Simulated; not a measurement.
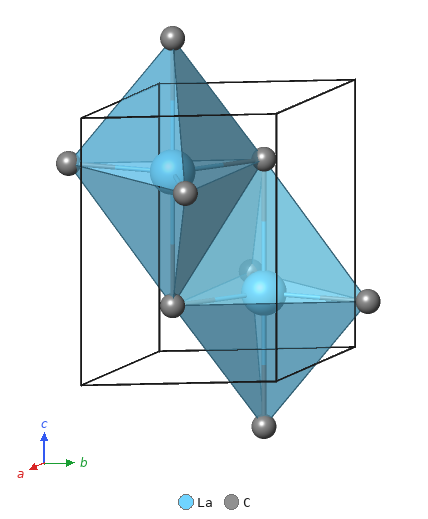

Shown here is a polyhedral view of the crystal, taken slightly off an axis. One conventional unit cell is framed, with atoms on its boundary repeated. Some neighbours outside the box are added.

LaC, space group P6_3/mmc (No. 194), a = 4.246 Å, b = 4.246 Å, c = 5.876 Å, α = 90.00°, β = 90.00°, γ = 120.00°. The model was built from a structure type filled with these elements by a generator (whether the compound takes this form wasn't checked). Earlier steps of the study, as a rule a relaxation of our own, may have changed the cell and positions, so they can lie some per cent off the listed ones. It was run through an electronic-structure code as a DFT input.

This one geometry was computed with an electronic-structure code (DFT, plane waves, PAW) at four levels of theory: LDA, PBE with spin-orbit coupling, PBEsol and r2SCAN.

Question: Which level gives the highest pressure at this volume, and what does that say about its equilibrium volume?

Answer: Highest: PBE with spin-orbit coupling (-0.1 GPa) and r2SCAN (-0.1 GPa), which points to the largest equilibrium volume. Lowest, with the smallest volume: LDA (-4.5 GPa). Levels within 0.5 GPa of each other can't be told apart.

Question: How does the band gap change with the level of theory?

Answer: All levels give a metal.

Question: Collect the results in a table.

Answer:
| level | cutoff (eV) | k-mesh of the run's cell | gap (eV) | pressure (GPa) |
| --- | --- | --- | --- | --- |
| LDA | 420 | 10×10×6 | metal | -4.5 |
| PBE with spin-orbit coupling | 420 | 10×10×6 | metal | -0.1 |
| PBEsol | 420 | 10×10×6 | metal | -2.8 |
| r2SCAN | 500 | 10×10×6 | metal | -0.1 |

Gaps are taken on the k-mesh, the band path or extra points of each run.

Wall-clock times with 4 atoms in the input: PBEsol single point, 4.6 s; LDA single point, 5.1 s; r2SCAN single point, 13 s; PBE single point with spin-orbit coupling, 38 s. They ran on 2 threads of Arm Neoverse V2. Launch command: `dft run input.yaml --threads 2 --pin off --max-ram 2662MiB --backend cpu --events-out ev --progress --plain --runs-dir out`. Each time covers all that its run computed. The hosts were shared, so the times are rough. The program was a development build.
